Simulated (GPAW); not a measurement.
# CN in line between two Sb chains: one junction, four ways to compute it

The conductance of CN in line between two Sb chains at zero bias, for electrons of each energy, on one geometry (GPAW), by PBE and DZP basis; PBE and SZP basis; PBE and SZ basis; revPBE and DZP basis. SZ, SZP and DZP are atomic-orbital bases of growing size. The atoms stand where they were built, without relaxation. Spin–orbit coupling is left out. Both spins are treated alike.

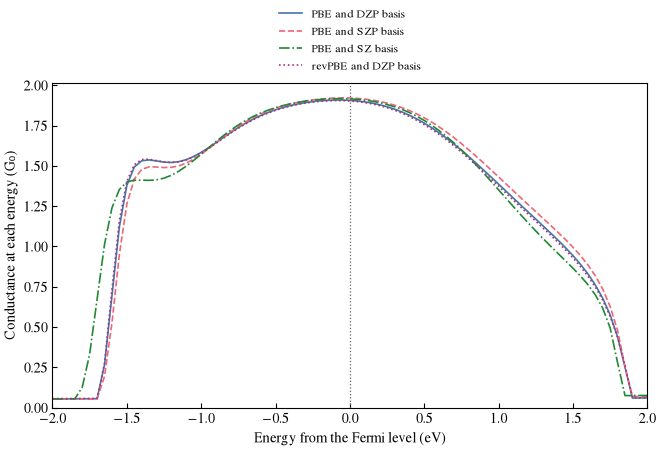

| run | conductance at the Fermi level (G₀ = 2e²/h) |
| --- | --- |
| PBE and DZP basis | 1.91 |
| PBE and SZP basis | 1.92 |
| PBE and SZ basis | 1.92 |
| revPBE and DZP basis | 1.90 |

At the Fermi level the conductances lie within 1 % of each other. The largest difference from the first one anywhere in the window is 0.75 G₀.

Wall times in the study that this comes from, which may hold more runs than are used here (GPAW, transmission, Sb8CN, 10 atoms, k-mesh 1×1×3, transverse mesh 1×1), all on 1 thread of Arm Neoverse V2, shared host:

| level | basis | wall time |
| --- | --- | --- |
| PBE, LCAO | dzp | 37 s |
| PBE, LCAO | szp(dzp) | 31 s |
| PBE, LCAO | sz(dzp) | 24 s |
| revPBE, LCAO | dzp | 40 s |
